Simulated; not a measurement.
## Is Ta-W stack of (111) layers a stable metal?

The plan: relax Ta-W stack of (111) layers, check its phonons, and, if the lattice is stable, compute its Eliashberg function and ρ(T).

Main program and level: unnamed code; DFT PBEsol, scalar-relativistic, plane waves, PAW.

## Step 1: Set-up

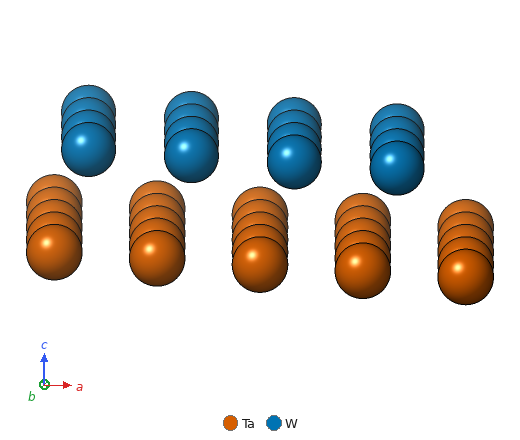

The starting structure, seen nearly edge on (tantalum orange, tungsten blue). 4×4×1 cells are drawn. Some periodic images of atoms are drawn too.

The cell holds 2 atoms: 1 Ta and 1 W. Its edges and angles: a = 2.815 Å, b = 2.815 Å, c = 13.299 Å, α = 90.0°, β = 90.0°, γ = 120.0°. Vacuum lies along c.

## Step 2: Rough relaxation

Large forces or a large pressure at the start call for a first relaxation with loose thresholds.

input.yaml

```yaml
crystal:
  lattice:
    - [2.81524, 0.0, 0.0]
    - [-1.40762, 2.43807, 0.0]
    - [0.0, 0.0, 13.29863]
  atoms:
    - { symbol: Ta, position: [0.0, 0.0, 0.41357632] }
    - { symbol: W, position: [0.33333333, 0.66666667, 0.58642368] }
  periodic: [true, true, false]
kpoints:
  mp_grid: { grid: [9, 9, 1] }
hamiltonian:
  xc: pbesol
scf:
  occupations: { method: gaussian, width: 0.1 }
output:
  forces: true
  stress: true
  eigenvalues: true
relax:
  adjacent_minimum: "off"
  f_tol: 0.05
  max_steps: 80
  cell: { stress_2d_tol: 0.02 }
```

On the command line:

```
$ dft run input.yaml --threads 4 --pin off --max-ram 16384MiB --backend cpu --events-out ev --progress --plain --runs-dir out
```

Numbers of over 12 decimals in the logs are rounded to 6 here.

Log:

```text
Warning: crystal.periodic: the lattice vector that does not repeat stood 0.000° off the slab's normal, 13.299 Å along it as the deck builds it. The run solves the slab on a vector along the normal, 28.397 Å long, with every atom where it was (on the deck's vector they left 11.00 Å outside them, and the widest stretch free of ions among them is 2.30 Å). A fractional position that the run reports is one of the run's ce [...]
The last accepted step is kept in <dir> (removed where the run ends without a failure and the disk answers)
crystal.periodic: the lattice vector that does not repeat stood 0.000° off the slab's normal, 13.299 Å along it as the deck builds it. The run solves the slab on a vector along the normal, 28.397 Å long, with every atom where it was (on the deck's vector they left 11.00 Å outside them, and the widest stretch free of ions among them is 2.30 Å). A fractional position that the run reports is one of the run's cell, which [...]
Engine: dft, aarch64-unknown-linux-gnu
Pseudopotentials: kind: paw
Pseudopotential: Ta, paw, valence charge 13, recommended cutoff 420 eV (normal), Ta.paw
Pseudopotential: W, paw, valence charge 14, recommended cutoff 420 eV (normal), W.paw
Functional definition: PBEsol
  exchange = pbesol_x
  correlation = pbesol_c
Crystal: 2 atoms, lattice volume = 194.912 Å³
Basis set: ecut = 420 eV, 3875 PW (Γ), exchange–correlation on 40×40×384 points (8 copies of the dense FFT grid, shifted against one another)
Bands: 18, of which v1, the nominal top of the filled ones, is band 14 counted from 1 (13 counted from 0)
Symmetry: 6 space group operations
Space group: P3m1 (ITA 156), of the structure as read, at distance tolerance 5.8e-5 Å
k-points: 12 of 81 (time reversal used)
Non-local potential: Ta, projectors of the file, l = 0: 3, l = 1: 2, l = 2: 2, l = 3: 1
Non-local potential: W, projectors of the file, l = 0: 3, l = 1: 2, l = 2: 2, l = 3: 1
PAW form: soft (Blöchl's): semilocal exchange-correlation on the pseudo side does not see the compensation charge
PAW frozen core: Ta, regenerated for the run's functional, and the local potential with it (the file was generated under x = pbe(κ = 0.804, μ = 0.219515), c = pbe(β = 0.066725))
PAW frozen core: W, regenerated for the run's functional, and the local potential with it (the file was generated under x = pbe(κ = 0.804, μ = 0.219515), c = pbe(β = 0.066725))
PAW one-centre angular grid: Ta, 590 points (default); XC on 64 Gauss nodes
PAW one-centre angular grid: W, 590 points (default); XC on 64 Gauss nodes
Initial density: superposition of atomic densities (neutral atoms: chi_scale 0, normalization atom), corrected by the library's trained network
Initial wavefunctions: pseudopotential atomic-orbital guess
Functional: x = pbesol(κ = 0.804, μ = 0.123457), c = pbesol(β = 0.046)
SCF iter   1: F=—  HF=-20059.928004 eV  |F-HF|=—  |Δ(HF+E_count)|=         —  Δρ=6.50e-3  dr2=6.91e-1  ethr=1.77e-3  ⟨swp⟩=11.6  Hψ=1771  notcnv=0
preconditioner: auto → LDOS  [metal: Δε(μ)=0.096 eV  Ē_g=4.480 eV  σ=0.100 eV  W_gap=0.50  n_scr=16 (ndim 8)  ℏωp=8.8 eV  f_vac=0.750  D(μ)=2.65/eV (n_scr^D=14)  β→1.0]
SCF iter   2: F=—  HF=-20059.909369 eV  |F-HF|=—  |Δ(HF+E_count)|=   1.86e-2  Δρ=2.19e-3  dr2=8.27e-2  ethr=1.77e-3  ⟨swp⟩=2.2  Hψ=368  notcnv=0  defer=3
SCF iter   3: F=—  HF=-20059.904932 eV  |F-HF|=—  |Δ(HF+E_count)|=   4.44e-3  Δρ=5.25e-4  dr2=1.75e-3  ethr=3.06e-4  ⟨swp⟩=2.9  Hψ=338  notcnv=0  defer=3
SCF iter   4: F=—  HF=-20059.905233 eV  |F-HF|=—  |Δ(HF+E_count)|=   3.01e-4  Δρ=1.51e-4  dr2=1.46e-4  ethr=6.49e-6  ⟨swp⟩=3.8  Hψ=440  notcnv=0  defer=3
SCF iter   5: F=—  HF=-20059.905279 eV  |F-HF|=—  |Δ(HF+E_count)|=   4.54e-5  Δρ=7.86e-5  dr2=6.26e-5  ethr=5.42e-7  ⟨swp⟩=4.1  Hψ=479  notcnv=0  defer=3
SCF iter   6: F=—  HF=-20059.905380 eV  |F-HF|=—  |Δ(HF+E_count)|=   1.01e-4  Δρ=3.44e-5  dr2=6.63e-6  ethr=2.32e-7  ⟨swp⟩=3.2  Hψ=391  notcnv=0  defer=3
SCF iter   7: F=—  HF=-20059.905381 eV  |F-HF|=—  |Δ(HF+E_count)|=   1.57e-6  Δρ=9.93e-6  dr2=7.64e-7  ethr=2.46e-8  ⟨swp⟩=3.4  Hψ=404  notcnv=0  defer=3
SCF iter   8: F=-20059.905382 eV  HF=-20059.905382 eV  |F-HF|=8.96e-8  |Δ(HF+E_count)|=   4.63e-7  Δρ=3.62e-6  dr2=4.85e-8  ethr=3.70e-10  ⟨swp⟩=14.8  Hψ=1545  notcnv=0
SCF 1 converged in 8 iterations: F = -20059.905382 eV  dr2 = 4.85e-8
  greatest PAW one-centre occupation: 1.000 electrons in one spin orbital (limit 2), on the Ta atom at site 0 (counted from 0), in its partial waves of l = 0
relax step   1: F+E_penalty+E_count = -20059.90538199 eV  Δ(F+E_penalty+E_count) = +0.000e0 eV  max|allowed force component| = 1.349e0 eV/Å  Δτ_max = 0.0000 Å  P = -7.310 N/m  Ω = 194.912 Å³  fix = [c, alpha, beta]  reactions: c +0.000 N/m  (8 SCF iters, dr2 threshold 1.00e-7 eV, accepted)
Crystal: 2 atoms, lattice volume = 184.660 Å³
Basis set: ecut = 420 eV, 3617 PW (Γ), exchange–correlation on 40×40×384 points (8 copies of the dense FFT grid, shifted against one another)
Initial density: handed on by an earlier stage of this run
Initial wavefunctions: those handed on with the density
SCF iter   1: F=—  HF=-20060.181154 eV  |F-HF|=—  |Δ(HF+E_count)|=         —  Δρ=1.22e-2  dr2=1.87e0  ethr=3.10e-3  ⟨swp⟩=11.7  Hψ=1724  notcnv=0
preconditioner: auto → LDOS  [metal: Δε(μ)=0.051 eV  Ē_g=4.368 eV  σ=0.100 eV  W_gap=0.28  n_scr=16 (ndim 8)  ℏωp=9.1 eV  f_vac=0.729  D(μ)=2.05/eV (n_scr^D=12)  β→1.0]
SCF iter   2: F=—  HF=-20060.107499 eV  |F-HF|=—  |Δ(HF+E_count)|=   7.37e-2  Δρ=1.14e-2  dr2=2.36e0  ethr=3.10e-3  ⟨swp⟩=5.3  Hψ=712  notcnv=0  defer=6
SCF iter   3: F=—  HF=-20059.927249 eV  |F-HF|=—  |Δ(HF+E_count)|=   1.80e-1  Δρ=1.80e-3  dr2=7.89e-3  ethr=3.10e-3  ⟨swp⟩=3.6  Hψ=469  notcnv=0  defer=5
SCF iter   4: F=—  HF=-20059.929310 eV  |F-HF|=—  |Δ(HF+E_count)|=   2.06e-3  Δρ=8.29e-4  dr2=5.00e-3  ethr=2.92e-5  ⟨swp⟩=4.2  Hψ=614  notcnv=0  defer=6
SCF iter   5: F=—  HF=-20059.929149 eV  |F-HF|=—  |Δ(HF+E_count)|=   1.61e-4  Δρ=2.74e-4  dr2=4.49e-4  ethr=1.85e-5  ⟨swp⟩=2.2  Hψ=288  notcnv=0  defer=5
SCF iter   6: F=—  HF=-20059.929138 eV  |F-HF|=—  |Δ(HF+E_count)|=   1.12e-5  Δρ=1.24e-4  dr2=7.15e-5  ethr=1.66e-6  ⟨swp⟩=3.3  Hψ=459  notcnv=0  defer=5
SCF iter   7: F=—  HF=-20059.929230 eV  |F-HF|=—  |Δ(HF+E_count)|=   9.22e-5  Δρ=5.10e-5  dr2=2.47e-5  ethr=2.65e-7  ⟨swp⟩=3.4  Hψ=440  notcnv=0  defer=5
SCF iter   8: F=—  HF=-20059.929231 eV  |F-HF|=—  |Δ(HF+E_count)|=   1.21e-6  Δρ=1.92e-5  dr2=5.14e-6  ethr=9.15e-8  ⟨swp⟩=2.3  Hψ=294  notcnv=0  defer=5
[...]
SCF iter   2: F=—  HF=-20060.212030 eV  |F-HF|=—  |Δ(HF+E_count)|=   2.74e-2  Δρ=7.16e-3  dr2=5.48e-1  ethr=1.32e-3  ⟨swp⟩=5.1  Hψ=630  notcnv=0
SCF iter   3: F=—  HF=-20060.131339 eV  |F-HF|=—  |Δ(HF+E_count)|=   8.07e-2  Δρ=2.20e-3  dr2=3.51e-2  ethr=1.32e-3  ⟨swp⟩=3.2  Hψ=491  notcnv=0  defer=1
SCF iter   4: F=—  HF=-20060.127008 eV  |F-HF|=—  |Δ(HF+E_count)|=   4.33e-3  Δρ=5.62e-4  dr2=1.00e-3  ethr=1.30e-4  ⟨swp⟩=3.8  Hψ=517  notcnv=0  defer=3
SCF iter   5: F=—  HF=-20060.126873 eV  |F-HF|=—  |Δ(HF+E_count)|=   1.36e-4  Δρ=1.65e-4  dr2=6.39e-5  ethr=3.70e-6  ⟨swp⟩=3.9  Hψ=457  notcnv=0  defer=3
SCF iter   6: F=—  HF=-20060.127011 eV  |F-HF|=—  |Δ(HF+E_count)|=   1.39e-4  Δρ=7.72e-5  dr2=2.95e-5  ethr=2.37e-7  ⟨swp⟩=3.8  Hψ=531  notcnv=0  defer=3
SCF iter   7: F=—  HF=-20060.127008 eV  |F-HF|=—  |Δ(HF+E_count)|=   3.20e-6  Δρ=2.04e-5  dr2=3.64e-6  ethr=1.09e-7  ⟨swp⟩=3.3  Hψ=410  notcnv=0  defer=3
SCF iter   8: F=—  HF=-20060.127010 eV  |F-HF|=—  |Δ(HF+E_count)|=   1.60e-6  Δρ=1.26e-5  dr2=9.71e-7  ethr=1.35e-8  ⟨swp⟩=3.1  Hψ=365  notcnv=0  defer=3
SCF iter   9: F=-20060.127010 eV  HF=-20060.127010 eV  |F-HF|=2.23e-8  |Δ(HF+E_count)|=   5.25e-9  Δρ=4.04e-6  dr2=6.77e-8  ethr=7.41e-10  ⟨swp⟩=13.6  Hψ=1604  notcnv=0
SCF 3 converged in 9 iterations: F = -20060.127010 eV  dr2 = 6.77e-8
relax step   3: F+E_penalty+E_count = -20060.12700957 eV  Δ(F+E_penalty+E_count) = -1.978e-1 eV  max|allowed force component| = 3.490e-1 eV/Å  Δτ_max = 0.0927 Å  P = +1.274 N/m  Ω = 181.117 Å³  energy of the carried Pulay correction = +7.601e-4 eV  fix = [c, alpha, beta]  reactions: c +0.000 N/m  (9 SCF iters, dr2 threshold 2.00e-7 eV, accepted)
[...]
relax step   4: F+E_penalty+E_count = -20060.13287152 eV  Δ(F+E_penalty+E_count) = -5.862e-3 eV  max|allowed force component| = 2.681e-1 eV/Å  Δτ_max = 0.0366 Å  P = -0.539 N/m  Ω = 183.609 Å³  energy of the carried Pulay correction = +6.187e-4 eV  fix = [c, alpha, beta]  reactions: c -0.000 N/m  (8 SCF iters, dr2 threshold 2.00e-7 eV, accepted)
[...]
relax step   5: F+E_penalty+E_count = -20060.13720798 eV  Δ(F+E_penalty+E_count) = -4.336e-3 eV  max|allowed force component| = 1.792e-3 eV/Å  Δτ_max = 0.0146 Å  P = +0.077 N/m  Ω = 182.712 Å³  energy of the carried Pulay correction = +6.694e-4 eV  fix = [c, alpha, beta]  reactions: c +0.000 N/m  (7 SCF iters, dr2 threshold 2.00e-7 eV, accepted)
[...]
relax step   6: F+E_penalty+E_count = -20060.13721071 eV  Δ(F+E_penalty+E_count) = -2.724e-6 eV  max|allowed force component| = 1.072e-4 eV/Å  Δτ_max = 0.0002 Å  P = +0.004 N/m  Ω = 182.784 Å³  energy of the carried Pulay correction = +6.653e-4 eV  fix = [c, alpha, beta]  reactions: c +0.000 N/m  (5 SCF iters, dr2 threshold 9.70e-9 eV, accepted)
Initial wavefunctions: pseudopotential atomic-orbital guess (no wavefunctions were taken with the density)
iter 1 solved again at ethr=6.92e-6 eV; its pass at ethr=3.10e-3 eV (dr2=1.87e-3 eV) is discarded
SCF iter   1: F=—  HF=-20060.136658 eV  |F-HF|=—  |Δ(HF+E_count)|=         —  Δρ=5.01e-5  dr2=5.98e-7  ethr=6.92e-6  ⟨swp⟩=5.2  Hψ=2595  notcnv=0
eigensolver tolerance schedule: the retry pair's looser diagonalisation over-reported the residual by 3121.42 of it (diagonalisation noise at an unbounded share of the residual, at the tolerance the schedule requests for it); recorded, not acted on — ethr = c·dr2/N_el stays at c = 1.0e-1
preconditioner: auto → LDOS  [metal: Δε(μ)=0.039 eV  Ē_g=4.674 eV  σ=0.100 eV  W_gap=0.22  n_scr=16 (ndim 8)  ℏωp=9.1 eV  f_vac=0.740  D(μ)=1.99/eV (n_scr^D=12)  β→1.0]
SCF iter   2: F=—  HF=-20060.136660 eV  |F-HF|=—  |Δ(HF+E_count)|=   2.03e-6  Δρ=5.86e-6  dr2=8.79e-8  ethr=2.22e-9  ⟨swp⟩=6.3  Hψ=789  notcnv=0
SCF iter   3: F=—  HF=-20060.136660 eV  |F-HF|=—  |Δ(HF+E_count)|=   1.85e-8  Δρ=2.63e-6  dr2=4.12e-8  ethr=3.26e-10  ⟨swp⟩=3.2  Hψ=472  notcnv=0
SCF iter   4: F=—  HF=-20060.136660 eV  |F-HF|=—  |Δ(HF+E_count)|=   8.85e-9  Δρ=1.05e-6  dr2=2.99e-9  ethr=1.53e-10  ⟨swp⟩=3.5  Hψ=402  notcnv=0
SCF iter   5: F=—  HF=-20060.136660 eV  |F-HF|=—  |Δ(HF+E_count)|=   2.22e-9  Δρ=3.01e-7  dr2=4.72e-10  ethr=1.11e-11  ⟨swp⟩=4.0  Hψ=505  notcnv=0
SCF iter   6: F=—  HF=-20060.136660 eV  |F-HF|=—  |Δ(HF+E_count)|=   1.58e-9  Δρ=7.27e-8  dr2=5.47e-11  ethr=1.75e-12  ⟨swp⟩=3.6  Hψ=435  notcnv=0
SCF iter   7: F=—  HF=-20060.136660 eV  |F-HF|=—  |Δ(HF+E_count)|=  4.37e-10  Δρ=2.28e-8  dr2=5.21e-12  ethr=1.00e-12  ⟨swp⟩=1.8  Hψ=272  notcnv=0
SCF iter   8: F=-20060.136660 eV  HF=-20060.136660 eV  |F-HF|=4.00e-11  |Δ(HF+E_count)|=  3.64e-11  Δρ=7.34e-9  dr2=1.02e-12  ethr=1.00e-12  ⟨swp⟩=17.2  Hψ=1887  notcnv=0
SCF 7 converged in 8 iterations: F = -20060.136660 eV  dr2 = 1.02e-12
relax step   7: F+E_penalty+E_count = -20060.13665955 eV  Δ(F+E_penalty+E_count) = +5.512e-4 eV  max|allowed force component| = 2.291e-6 eV/Å  Δτ_max = 0.0000 Å  P = -0.004 N/m  Ω = 182.784 Å³  fix = [c, alpha, beta]  reactions: c -0.000 N/m  stress off target by 3.95e-3 N/m on what of the cell is left free  SCF on the basis re-selected at this cell (its energy is not comparable with the rows above)  (8 SCF iters)
basis re-selected at this cell: Δ(F+E_penalty+E_count) = +5.512e-4 eV, ΔP = -0.008 N/m vs the last step (what re-selecting the basis moved, of the pressure what is left beyond the Pulay correction that the steps carried, after the strain that the cell walked since its last selection, with what the two solves' SCF thresholds leave and, on support functions, any second-order correction that the steps lacked; it is no m [...]
SCF converged after 8 iterations
Free energy (F): -20060.136660 eV
Harris-Foulkes:  -20060.136660 eV  (|F-HF|=4.00e-11)
Internal energy: -20060.126698 eV  (E = F + TS)
E sigma→0 (E₀):  -20060.131679 eV
Entropy (-TS):   -0.009961 eV (-4.981 meV/atom)
Fermi energy:    -5.213870 eV
--- Per-component energies (eV) ---
  E_band       = -880.382924
  E_kinetic    = 814.652542
  E_local      = -58386.544602  (includes V_loc(G=0)·N_el)
  E_nonlocal   = 23.805796
  E_hartree    = 28674.832201
  E_xc         = -479.794447
  E_vxc        = -439.340687  (∫ρ·V_xc dr)
  E_paw        = -16709.096337  (= ΣΔE_a)
  E_vpaw       = -242.620443  (= ΣTr[D̂ρ^β])
  E_aug_tail   = 0.000089  (compensation charges beyond the density's cutoff)
  E_ewald      = 26001.582620
  E_core_change = 0.435439  (= ΣΔE_core)
  E_smearing   = -0.009961  (= −TS)
  E_closure    = -0.000000  (closes the sum)
  Σ components = -20060.136660   (vs F -20060.136660, Δ=0.00e0)
--- Forces (eV/Å), atoms counted from 1 ---
  atom   1  Ta     0.00000000     0.00000000     0.00000240
  atom   2  W      0.00000000    -0.00000000    -0.00000218
  max |Σ_I F_I| component: 2.24e-7 eV/Å
--- 2D stress c σ (N/m, compression-positive) ---
       -0.003952       0.000000       0.000000
        0.000000      -0.003952       0.000000
        0.000000       0.000000      -0.000000
  P = ½ c Tr σ = -0.0040 N/m
--- Band table (eV; the first three rows and the last of 12) ---
  k-point 0: bands = [... 10 lower, -6.9844, -6.0415, -5.3484, -5.3484, -4.9322, -4.4195, -4.4195, -1.8262]
  k-point 1: bands = [... 10 lower, -6.8282, -6.2064, -5.8360, -5.2330, -4.8467, -4.8128, -3.9085, -2.1236]
  k-point 2: bands = [... 10 lower, -7.2699, -6.5015, -6.4413, -5.6771, -4.6452, -3.5128, -2.9893, -2.3934]
  k-point 11: bands = [... 10 lower, -7.3306, -6.1492, -6.1311, -5.4309, -5.3909, -3.4247, -2.0247, -1.3930]
--- Relaxed structure (6 steps of the walk, 6 accepted, 1 SCFs on fresh bases) ---
  F+E_penalty+E_count = -20060.13665955 eV   max|allowed force component| = 2.291e-6 eV/Å   (the final SCF, on the basis selected at the relaxed cell)
  cell:  # Å, volume = 182.7835 Å³
    - [2.726245, -6.586955912551925e-18, 0]
    - [-1.363123, 2.360998, 0]
    - [0, 0, 28.397266]
  atoms:
    - { symbol: Ta, position: [-1.850371700815423e-17, -9.251858607474695e-18, 0.190749] }
    - { symbol: W, position: [0.333333, 0.666667, 0.277558] }
```

The job ended after 12 s (4 threads of Arm Neoverse V1, shared host; peak memory 0.47 GiB).

The steps of the relaxation:

```csv
step,energy less that of the first step (eV),largest force component (eV/Å),volume (Å³)
1,0.0000,1.3491,194.91
2,-0.0238,1.5095,184.66
3,-0.2216,0.3490,181.12
4,-0.2275,0.2681,183.61
5,-0.2318,0.0018,182.71
6,-0.2318,0.0001,182.78
7*,-0.2313,0.0000,182.78
```

Relaxation steps marked * repeat the geometry before them on a plane-wave basis chosen anew for their cell, so energy and pressure can jump there.

The run keeps the 6 symmetry operations that it works with, so distortions that break them were not tested.

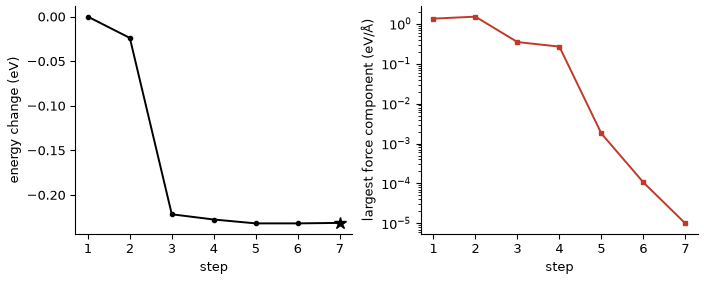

Energy and largest force along the relaxation. Stars mark steps on a basis chosen anew.

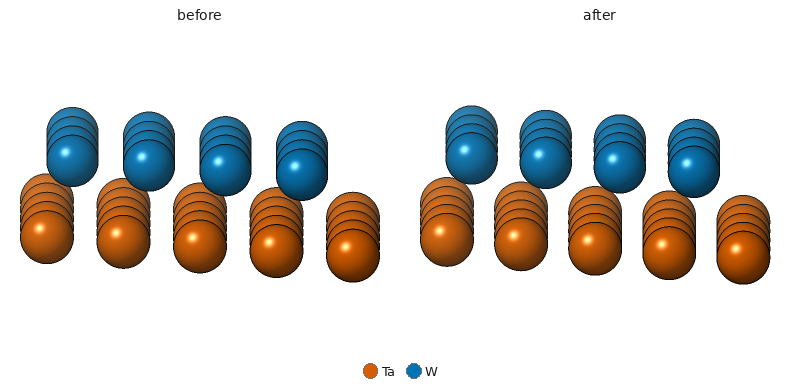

Before and after, at one scale.

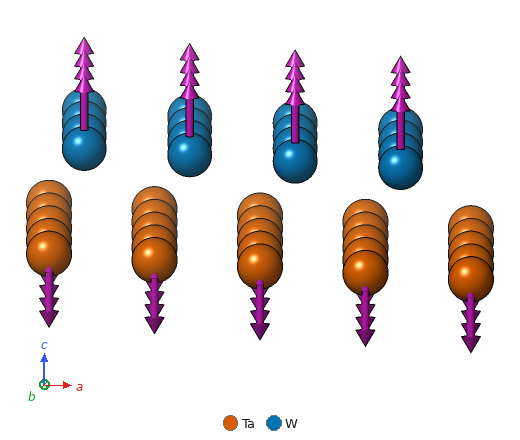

Displacements in the relaxation, exaggerated, measured against the changing cell; the longest in the cell stands for 0.08 Å. 4×4×1 cells are drawn. Some periodic images of atoms are drawn too.

```csv
cell as run,before,after,change
a (Å),2.815,2.726,-3.2 %
b (Å),2.815,2.726,-3.2 %
```

The atoms that moved most (Å, along periodic axes as changes of fractional coordinates times the final cell, across vacuum about the mean position):

```csv
atom,dx,dy,dz,length
Ta1,0.000,0.000,-0.083,0.083
W2,0.000,0.000,0.083,0.083
```

The relaxed structure:

```
Ta W
1.0
     2.72625    0.00000    0.00000
    -1.36312    2.36100    0.00000
     0.00000    0.00000   28.39727
Ta W
1 1
Direct
  0.00000 0.00000 0.19075
  0.33333 0.66667 0.27756
```

Numbers from this step:

```yaml
metallic_on_mesh: yes
gap_on_the_k_mesh: 0 eV
```

The cell shrank by 3.2 % in its periodic edges. First to last step the energy falls by 0.231 eV, across changes of basis; the largest move, 0.08 Å, is that of Ta1 and 1 other atom alike.

## Step 3: Relaxation

The structure is brought to rest under this functional.

input.yaml, the sections that differ from step 2:

```yaml
crystal:
  lattice:
    - [2.7262453342, 0.0, 0.0]
    - [-1.3631226671, 2.3609977164, 0.0]
    - [0.0, 0.0, 28.3972661742]
  atoms:
    - { symbol: Ta, position: [0.0, 0.0, 0.1907490874] }
    - { symbol: W, position: [0.3333333333, 0.6666666667, 0.2775576122] }
  periodic: [true, true, false]
kpoints:
  mp_grid: { grid: [12, 12, 1] }
relax:
  adjacent_minimum: "off"
  f_tol: 0.005
  max_steps: 80
  cell: { stress_2d_tol: 0.02 }
# hamiltonian, scf, output: as in step 2
```

Log:

```text
[the first part of the log is left out]
  E_xc         = -479.813703
  E_vxc        = -439.371226  (∫ρ·V_xc dr)
  E_paw        = -16709.124281  (= ΣΔE_a)
  E_vpaw       = -242.643417  (= ΣTr[D̂ρ^β])
  E_aug_tail   = 0.000090  (compensation charges beyond the density's cutoff)
  E_ewald      = 25975.398795
  E_core_change = 0.435439  (= ΣΔE_core)
  E_smearing   = -0.008964  (= −TS)
  E_closure    = 0.000000  (closes the sum)
  Σ components = -20060.142468   (vs F -20060.142468, Δ=0.00e0)
--- Forces (eV/Å), atoms counted from 1 ---
[...]
0.005078       0.000000       0.000000
        0.000000       0.005078      -0.000000
        0.000000      -0.000000       0.000000
  P = ½ c Tr σ = 0.0051 N/m
--- Band table (eV; the first three rows and the last of 19) ---
[...]
--- Relaxed structure (4 steps of the walk, 3 accepted, 1 SCFs on fresh bases) ---
[...]
cell:  # Å, volume = 183.2136 Å³
    - [2.729451, 0.0, 0]
    - [-1.364725, 2.363774, 0]
    - [0, 0, 28.3972661742]
  atoms:
    - { symbol: Ta, position: [0, -2.7755575615628914e-17, 0.191024] }
    - { symbol: W, position: [0.333333, 0.666667, 0.277283] }
```

Run time: 12 s. Hardware: 4 threads; peak memory 0.48 GiB.

The steps of the relaxation:

```csv
step,energy less that of the first step (eV),largest force component (eV/Å),volume (Å³)
1,0.0000,0.1364,182.78
2,0.0348,0.9049,183.65
3,-0.0011,0.0204,183.40
4,-0.0012,0.0011,183.21
5,-0.0012,0.0011,183.21
```

The log counts 1 steps on a newly chosen plane-wave basis, not all of them marked here; energy and pressure can jump at such steps. Relaxation step 2 was tried and not accepted.

```csv
cell as run,before,after,change
a (Å),2.726,2.729,+0.1 %
b (Å),2.726,2.729,+0.1 %
```

The relaxed structure:

```cif
data_structure
_symmetry_space_group_name_H-M 'P 1'
_symmetry_Int_Tables_number 1
_cell_length_a 2.7295
_cell_length_b 2.7295
_cell_length_c 28.3973
_cell_angle_alpha 90.000
_cell_angle_beta 90.000
_cell_angle_gamma 120.000
_cell_volume 183.21
loop_
_atom_site_label
_atom_site_type_symbol
_atom_site_fract_x
_atom_site_fract_y
_atom_site_fract_z
_atom_site_occupancy
Ta1 Ta 0.00000 0.00000 0.19102 1
W2 W 0.33333 0.66667 0.27728 1
```

The relaxation ends with a largest force component of 0.0011 eV/Å.

(Continued in part 2 of 3.)

[Logs are printed without paths, hosts, clocks, repeated set-up lines and the standing remarks that a program may print on its own settings, such as how far it seeks lower states.]

[Hosts, paths, dates, database ids (printed as entryN), source tags and the programs' standing remarks are cut or masked in the printed files.]
